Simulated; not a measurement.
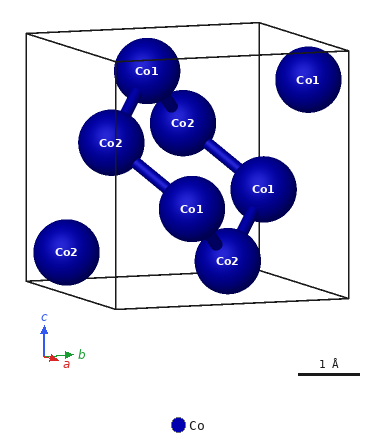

Fig. 1: The structure (ball-and-stick view of the cell 4 times as large as that of the calculation, set on its symmetry axes, seen slightly off an axis; atoms are numbered from 1 in the order of the input). Near neighbours in the crystal (not all of them lie inside the picture): Co has 4 Co at 1.78 Å.

## Co: single-point calculation

System: Co (Fd-3m, 2 atoms in the cell).
Method: DFT, PBE, all-electron LAPW.

Input file
```yaml
crystal:
  lattice:
    - [0.0, 2.0593989676, 2.0593989676]
    - [2.0593989676, 0.0, 2.0593989676]
    - [2.0593989676, 2.0593989676, 0.0]
  atoms:
    - { symbol: Xx, position: [-0.125, -0.125, -0.125], spin: 1.7 }
    - { symbol: Co, position: [0.125, 0.125, 0.125], spin: 1.7 }
magnetization:
  spin_polarized: true
kpoints:
  mp_grid: { grid: [15, 15, 15] }
scf:
  occupations: { method: fermi_dirac, width: 0.05 }
  max_iter: 100
hamiltonian:
  xc: pbe
  pseudopotentials: { kind: all_electron, lapw: { basis_error: 0.001 } }
output:
  forces: true
  stress: true
  eigenvalues: true
  populations: true
```

Hardware: 1 thread of Arm Neoverse V1, 24 GiB of memory available, shared host.

Command:
```bash
dft run input.yaml --threads 1 --pin off --max-ram 3072MiB --backend cpu --events-out ev --progress --plain --runs-dir out
```

What the program printed
```
Error: YAML parse error: error: line 7 column 17: `Xx` is not an element symbol (H … Og, case-exact)
 --> <input>:7:17
  |
5 |     - [2.0593989676, 2.0593989676, 0.0]
6 |   atoms:
7 |     - { symbol: Xx, position: [-0.125, -0.125, -0.125], spin: 1.7 }
  |                 ^ `Xx` is not an element symbol (H … Og, case-exact)
8 |     - { symbol: Co, position: [0.125, 0.125, 0.125], spin: 1.7 }
9 | magnetization:
  |
```

Outcome

```tsv
quantity	value
outcome	refused by the program
space group (tolerance 0.01 Å)	Fd-3m (227)
```

What went wrong

A setting was made wrong on purpose: an unknown element (`crystal.atoms[0].symbol`). The program refused the input: “YAML parse error: error: line 7 column 17: `Xx` is not an element symbol (H … Og, case-exact) --> <input>:7:17 | 5 | - [2.0593989676, 2.0593989676, 0.0] 6 | atoms: 7 | - { symbol: Xx, position: [-0.125, -0.125, -0.125], spin: 1.7 } | ^ `Xx` is not an element symbol (H … Og, case-exact) 8 | - { symbol: Co, position: …”

The run behind this (2 atoms in its input) lasted 0.03 s of wall time on one thread of Arm Neoverse V1. The machine was shared with other jobs. The program was a development build.
